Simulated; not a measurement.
**C₂H₂LiN: density, localisation and related maps**

```yaml
atoms:
  - { symbol: C, position_ang: [-0.5599, -0.5319, -0.3118] }
  - { symbol: C, position_ang: [0.4002, -0.0450, 0.5521] }
  - { symbol: Li, position_ang: [-0.3136, 1.6299, -0.0275] }
  - { symbol: N, position_ang: [1.0594, 0.7229, 1.1586] }
  - { symbol: H, position_ang: [-1.4083, -1.0342, 0.1422] }
  - { symbol: H, position_ang: [-0.1985, -0.9921, -1.2260] }
```

Geometry: PBE0-D4/def2-TZVP.

Theory: isolated molecule in a Gaussian basis; Kohn-Sham density functional theory, functional PBE0.

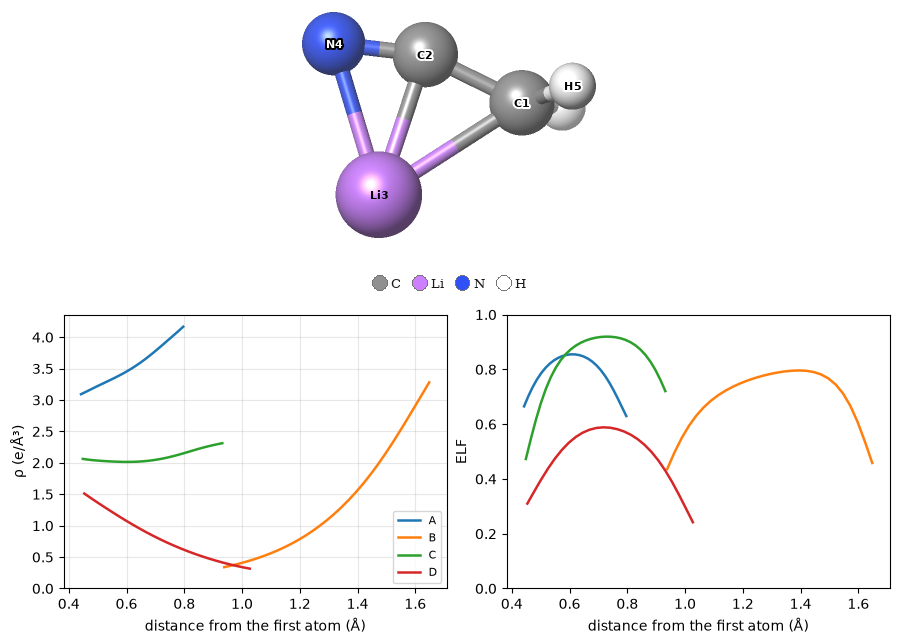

Figure 1. Total electron density and ELF along straight lines between neighbouring atoms. The curves leave out the atomic cores. The structure is drawn too.

> Which curve belongs to which contact (C–C, C–Li, C–N and Li–N)? The first atom named is at distance zero.

Curve A: C–N (1.18 Å): the density is about 3.4 e/Å³ at the midpoint; the ELF peaks at about 0.85 between the atoms: a short, multiple covalent bond. Curve B: Li–N (2.03 Å): ρ is about 0.43 e/Å³ halfway; the ELF peaks at about 0.80 in the valence shell of N, 0.6 Å from its nucleus, and falls to about 0.05 next to Li: a closed-shell, largely ionic contact. Curve C: C–C (1.38 Å): the density is about 2 e/Å³ at the midpoint; the ELF peaks at about 0.90 between the atoms: localised, covalent bonding. Curve D: C–Li (1.91 Å): the density is about 0.39 e/Å³ at the midpoint; the ELF peaks at about 0.60 in the valence shell of C, 0.7 Å from its nucleus, and is about 0.40 at the midpoint.

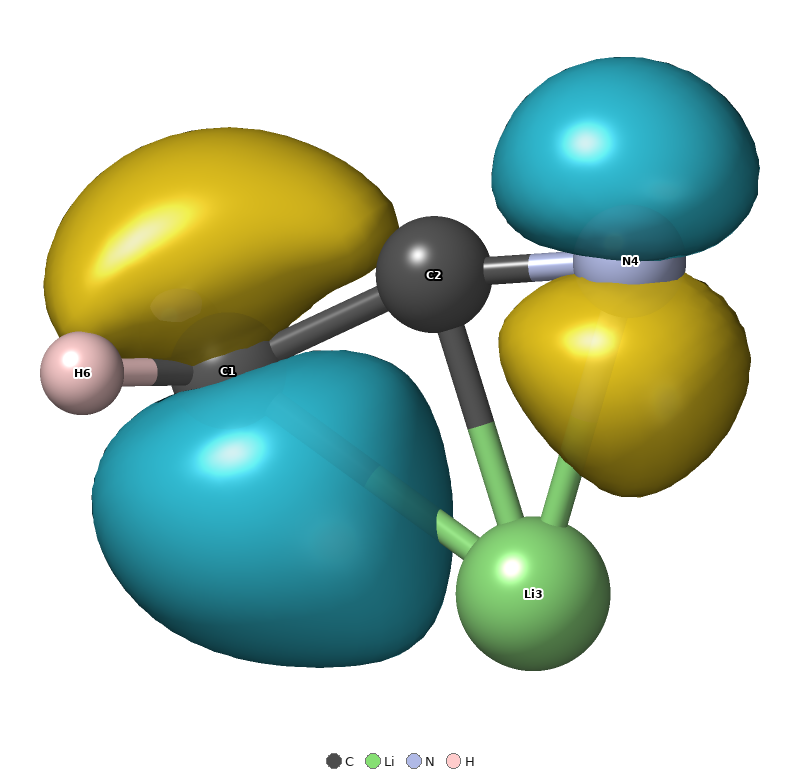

Figure 2. One frontier orbital at ±0.15 Å⁻³ᐟ² (yellow and cyan are the two phases), seen at an oblique angle.

> Which orbital is it: HOMO or LUMO?

The HOMO, at −5.85 eV. By Hirshfeld shares it lies mainly on C1 (about 45 %), N4 (about 25 %), C2 (about 10 %) and Li3 (about 10 %).

Cost: the run behind this (6 atoms in its input) took 3.9 s on 2 threads of Intel Xeon at 2.5 GHz (Skylake/Cascade Lake). The command was `dft run input.yaml --threads 2 --pin off --max-ram 4350MiB --events-out events.jsonl --progress --plain --runs-dir runs`. The host was shared, so the time is rough. The program was a development build.
